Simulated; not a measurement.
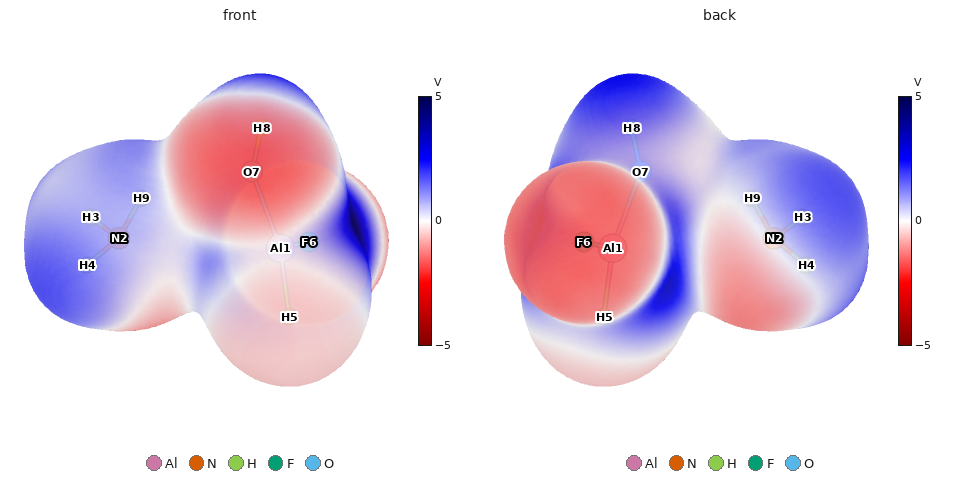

AlFH₂O···NH₃. The molecular electrostatic potential painted on the density surface at 0.002 e/bohr³, seen from the front and from behind; the colour scale runs from red (negative) to blue (positive).

Not at a stationary point (largest force 1.4 eV/Å).

All numbers below come from RHF/6-31G* in the program.

```tsv
atom	x (Å)	y (Å)	z (Å)
Al	-0.0953	0.4673	-0.5170
N	-0.0068	0.0663	2.5574
H	-0.7832	-0.1645	3.1475
H	0.8342	-0.0570	3.0876
H	1.3415	-0.0085	-0.9020
F	-1.4291	-0.3013	-1.0779
O	-0.3380	1.9920	0.2995
H	-1.1786	2.4257	0.2650
H	-0.0834	1.0565	2.2949
```

**Where is the surface potential most negative and most positive?**

The most negative region (about −1.7 V) lies over O7, the most positive (about +4.2 V) over Al1. O7 is a likely acceptor of a hydrogen bond.

The run behind this (9 atoms in its input) took 20 s of wall time on one thread of Arm Neoverse V2, with a peak memory of 0.15 GiB. The host was shared, so the time is rough. The program was a development build.
